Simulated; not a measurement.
# AlBH₂ (triplet): inputs that go wrong at distance B1–H3 = 1.894 Å

2 inputs are run for AlBH₂ (triplet) as typed; the log has to tell whether the result can be used and what must change.

Method: the settings change from run to run; program: unnamed code, Gaussian basis.

16 further runs of the same task are left out: 1 for a mislabelled method, 12 that didn't finish, 3 set aside as unsound or not needed.

### Step 1. What is computed

The geometry derives from a PBE0/def2-TZVP stationary point (not a proven minimum). One bond is set to the value named and the two fragments are kept rigid.

4 atoms, charge 0, spin multiplicity 3.

Atoms are counted from 1 here; the program's logs count them from 0.

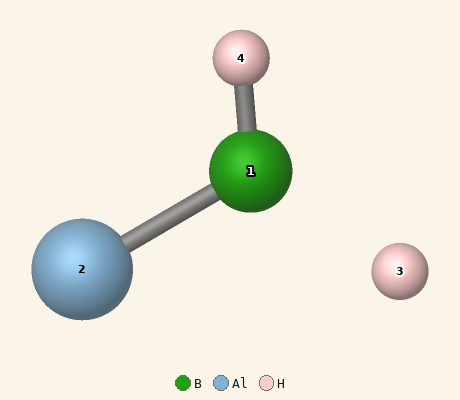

The geometry (boron green, aluminium light blue, hydrogen pink); atoms are numbered from 1 in the order of the file.

### Step 2. Try 1

File in.yaml:

```yaml
crystal:
  periodic: [false, false, false]
  atoms:
    - {symbol: B, position_ang: [0.000000, -0.015952, 1.361233]}
    - {symbol: Al, position_ang: [0.000000, -0.015952, -0.697044]}
    - {symbol: H, position_ang: [0.000000, 1.691666, 2.180547]}
    - {symbol: H, position_ang: [0.000000, -1.093564, 1.878271]}
basis:
  gaussian: {orbitals: cc-pVDZ, fitting: {mean_field: def2-universal-jkfit}}
magnetization: {spin_polarized: false, initial_magnetization: 2}
correlation: {method: ccsd(t), electrons: outside_noble_gas}
accuracy: high
```

Run with:

```console
$ dft run in.yaml --threads 1 --pin off --events-out ev --progress --plain --max-ram 2393MiB
```

Log:

```text
Error: YAML parse error: error: line 11 column 23: unknown variant `ccsd(t)`, expected one of mp2, rpa, ccsd, ccsd_t, bccd, bccd_t, ccsdt, ccsdt_q, ccsdt_q_b, ccsdtq, fci, sc_nevpt2, fic_nevpt4_sd, fic_mrcisd_q, fic_mrcisd_q_relaxed
  --> <input>:11:23
   |
 9 |   gaussian: {orbitals: cc-pVDZ, fitting: {mean_field: def2-universal-jkfit}}
10 | magnetization: {spin_polarized: false, initial_magnetization: 2}
11 | correlation: {method: ccsd(t), electrons: outside_noble_gas}
   |                       ^ unknown variant `ccsd(t)`, expected one of mp2, rpa, ccsd, ccsd_t, bccd, bccd_t, ccsdt, ccsdt_q, ccsdt_q_b, ccsdtq, fci, sc_nevpt2, fic_nevpt4_sd, fic_mrcisd_q, fic_mrcisd_q_relaxed
12 | accuracy: high
   |
```

Run time: 0.03 s. Hardware: 1 thread of Arm Neoverse V1, shared host.

**Diagnosis.** The run was refused. The method's name isn't one that the program knows. To mend it, name one from the list in the message.

### Step 3. Try 2

File in.yaml:

```yaml
crystal:
  periodic: [false, false, false]
  atoms:
    - {symbol: B, position_ang: [0.000000, -0.015952, 1.361233]}
    - {symbol: Al, position_ang: [0.000000, -0.015952, -0.697044]}
    - {symbol: H, position_ang: [0.000000, 1.691666, 2.180547]}
    - {symbol: H, position_ang: [0.000000, -1.093564, 1.878271]}
basis:
  gaussian: {orbitals: 6-31G, fitting: {mean_field: def2-universal-jkfit}}
correlation: {active_space: {window: {electrons: 4, orbitals: 4}}}
magnetization: {spin_polarized: true, initial_magnetization: 2}
```

Same command.

Log:

```text
Error: invalid value for `correlation.active_space`: it starts from restricted Hartree–Fock orbitals; set hamiltonian.xc: hf without magnetization.spin_polarized
```

Wall time 0.03 s (1 thread of Arm Neoverse V1, shared host).

**Diagnosis.** The run was refused. An active space is asked on unrestricted orbitals. Cure: drop spin_polarized: true.

### Step 4. How the runs ended

| try | level | ended | cause | time |
| --- | --- | --- | --- | --- |
| 1 | 'ccsd(t)'/cc-pVDZ | refused | the method's name isn't one that the program knows | 0.03 s |
| 2 | CASSCF(4,4)/6-31G | refused | an active space is asked on unrestricted orbitals | 0.03 s |

2 refused.
